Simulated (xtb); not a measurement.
# doublet B3NH5Cl+ in xtb

Aim: the charge distribution of B3NH5Cl+.

The calculation is run with xtb 6.7.1.

2 further runs of the same task are left out: 2 set aside as unsound or not needed.

**1. The molecule**

The species is B3NH5Cl+ (10 atoms), meant as a doublet with charge +1. SMILES of the parent species: `BNBBCl`. The coordinates come from a GFN2-xTB relaxation. This is one conformer, not always the lowest. That shape belongs to the parent species and isn't relaxed for this state.

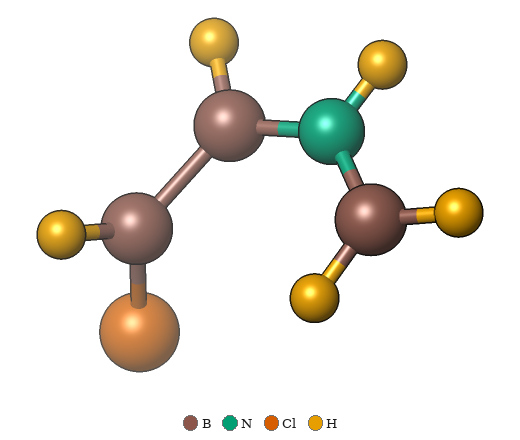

Viewed from a chosen angle; boron brown, nitrogen teal, chlorine orange, hydrogen amber.

**2. The input as written**

Contents of xcontrol:

```
$chrg 1
$spin 1
$end
```

Contents of input.xyz:

```xyz
10
B3ClH5N
B     -1.560740     0.000950    -0.522010
N     -0.744390    -0.660450     0.415810
B      0.622740    -0.417420     0.700780
B      1.513380     0.755630    -0.081850
Cl     2.386620     0.416870    -1.506610
H     -2.673230    -0.337400    -0.659620
H     -1.104450     0.882850    -1.139930
H     -1.188580    -1.402940     0.940990
H      1.104800    -1.099450     1.536490
H      1.643850     1.861340     0.315940
```

The run is started by

```
xtb input.xyz --gfn 1 --norestart --vfukui --gbsa acetone --iterations 4 --input xcontrol > run.log 2> xtb.err
```

The program printed:

```text
* xtb version 6.7.1
   ID    Z sym.   atoms
    1    5 B      1, 3, 4
    2    7 N      2
    3   17 Cl     5
    4    1 H      6-10

           -------------------------------------------------
          |                Calculation Setup                |
           -------------------------------------------------

          program call               : xtb input.xyz --gfn 1 --norestart --vfukui --gbsa acetone --iterations 4 --input xcontrol
          coordinate file            : input.xyz
          omp threads                :                     1

           -------------------------------------------------
          |                 G F N 1 - x T B                 |
           -------------------------------------------------

[... 2 lines left out ...]
        zeta-weighting                 0.000000
[... 51 lines left out ...]
          :  -> SCF convergence          0.1000000E-05 Eh   :
          :  -> wf. convergence          0.2000000E-04 e    :
[... 11 lines left out ...]
   *** convergence criteria cannot be satisfied within 4 iterations ***
[... 1 line left out ...]
         #    Occupation            Energy/Eh            Energy/eV
      -------------------------------------------------------------
         1        2.0000           -0.9994597             -27.1967
       ...           ...                  ...                  ...
         7        2.0000           -0.5604794             -15.2514
         8        2.0000           -0.5449582             -14.8291
         9        2.0000           -0.5385587             -14.6549
[... 8 lines of this table left out ...]
        18                         -0.1351413              -3.6774
       ...                                ...                  ...
        35                          0.4948202              13.4647
      -------------------------------------------------------------
                  HL-Gap            0.1388026 Eh            3.7770 eV
             Fermi-level           -0.4438695 Eh          -12.0783 eV

 SCC (total)                   0 d,  0 h,  0 min,  0.005 sec
 SCC setup                      ...        0 min,  0.000 sec (  3.924%)
 Dispersion                     ...        0 min,  0.000 sec (  0.472%)
 classical contributions        ...        0 min,  0.000 sec (  0.348%)
 integral evaluation            ...        0 min,  0.002 sec ( 29.397%)
 iterations                     ...        0 min,  0.001 sec ( 14.677%)
 molecular gradient             ...        0 min,  0.003 sec ( 49.219%)
 printout                       ...        0 min,  0.000 sec (  1.840%)

########################################################################
[ERROR] Program stopped due to fatal error
-3- Single point calculation terminated
-2- xtb_calculator_singlepoint: Electronic structure method terminated
-1- scf: Self consistent charge iterator did not converge
########################################################################
```

Standard error:

```text
ERROR STOP
Error termination. Backtrace:
abnormal termination of xtb
```

Wall time 0.05 s (1 thread of Intel Xeon 6975P-C (Granite Rapids), shared host).

**3. Reading the log**

No converged result was reached.

The log says `1- scf: Self consistent charge iterator did not converge`. The cause is that the iteration cap is too low for convergence. To mend it: iteration cap at its default in place of 4.
